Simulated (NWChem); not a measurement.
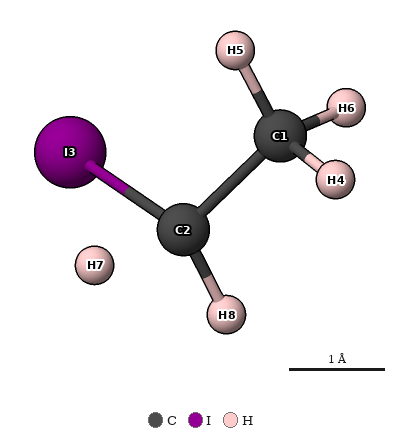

*The structure (ball-and-stick view, seen at a tilt; atoms are numbered from 1 in the order of the input). Sticks are drawn by distance; a stretched bond gets none, so the picture shows separate pieces.*

Bond lengths as drawn: C–C 1.51 Å, C–H 1.09 to 1.10 Å and C–I 2.15 Å.

**Run report: C₂H₅I, single-point calculation**

- system: C₂H₅I
- method: MP2/def2-SVP, RHF, core potentials def2-SVP (NWChem 7.3.0)

A bond length was changed on purpose from its optimised value.

### Input file
```python
from ase import Atoms
from ase.calculators.nwchem import NWChem

molecule = Atoms(['C', 'C', 'I', 'H', 'H', 'H', 'H', 'H'], positions=[
    [-0.583065, 0.782278, -0.055654],
    [0.169775, -0.433822, 0.418196],
    [2.032595, 0.084148, 1.356356],
    [-1.521635, 0.468448, -0.524844],
    [-0.008355, 1.346528, -0.791444],
    [-0.824715, 1.450398, 0.772156],
    [0.528870, -1.300840, -0.639770],
    [-0.373595, -0.996452, 1.174186],
])

calc = NWChem(
    label='c2h5i',
    theory='mp2',
    memory='2200 mb',
    basis='def2-SVP',
    basispar='spherical bse',
    scf={'nopen': '0', 'rhf': None, 'thresh': '1e-08', 'maxiter': '80'},
    mp2={'freeze': 'core 6', 'tight': None},
    task='energy',
    **{'ecp bse': {'I library': 'def2-SVP'}},
)
molecule.calc = calc

print(f"energy = {molecule.get_potential_energy():.6f} eV")
```

### File c2h5i.nwi
```
title "c2h5i"

permanent_dir c2h5i

scratch_dir c2h5i

start c2h5i

geometry units angstrom nocenter noautosym noautoz
  C  -5.8306500000000006e-01 7.8227800000000003e-01 -5.5654000000000002e-02
  C  1.6977500000000001e-01 -4.3382199999999999e-01 4.1819600000000001e-01
  I  2.0325950000000002e+00 8.4148000000000001e-02 1.3563559999999999e+00
  H  -1.5216350000000001e+00 4.6844799999999998e-01 -5.2484399999999998e-01
  H  -8.3549999999999996e-03 1.3465279999999999e+00 -7.9144400000000004e-01
  H  -8.2471499999999998e-01 1.4503980000000001e+00 7.7215599999999995e-01
  H  5.2886999999999995e-01 -1.3008400000000000e+00 -6.3976999999999995e-01
  H  -3.7359500000000001e-01 -9.9645200000000000e-01 1.1741860000000000e+00
end

memory 2200 mb

basis spherical bse noprint
   * library def2-SVP
end

scf
  nopen 0
  rhf
  thresh 1e-08
  maxiter 80
end
mp2
  freeze core 6
  tight
end
ecp bse
  I library def2-SVP
end

task mp2 energy
```

Hardware: 1 thread of Intel Xeon @ 2.50GHz (Skylake/Cascade Lake), 12 GiB of memory available, shared host.

Command:
```bash
export ASE_NWCHEM_COMMAND="nwchem PREFIX.nwi > PREFIX.nwo"
python run.py
```

### Output
```
energy = -10221.064428 eV
```

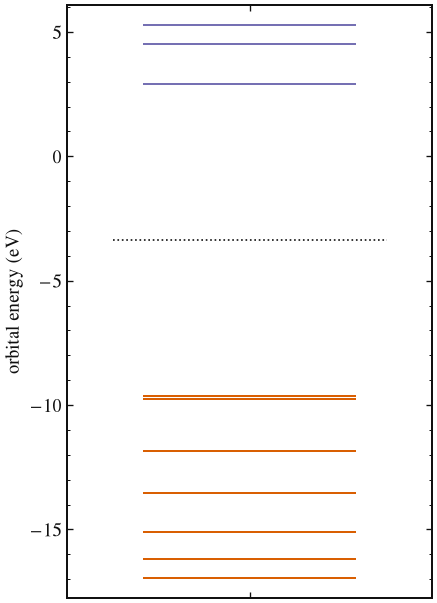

*Orbital energies near the frontier (SCF reference); the dotted line parts filled from empty levels, and levels within 0.02 eV of each other stand side by side.*

Highest filled −9.62 eV, lowest empty 2.91 eV, 12.53 eV apart.

### Summary

```csv
quantity,value
outcome,converged
total energy,−375.617193 hartree
SCF energy,−375.198693 hartree
correlation energy,−0.418500 hartree
basis functions,79
HOMO of the SCF reference,−9.62 eV
LUMO of the SCF reference,2.91 eV
wall time,24 s
peak memory,0.2 GiB
```
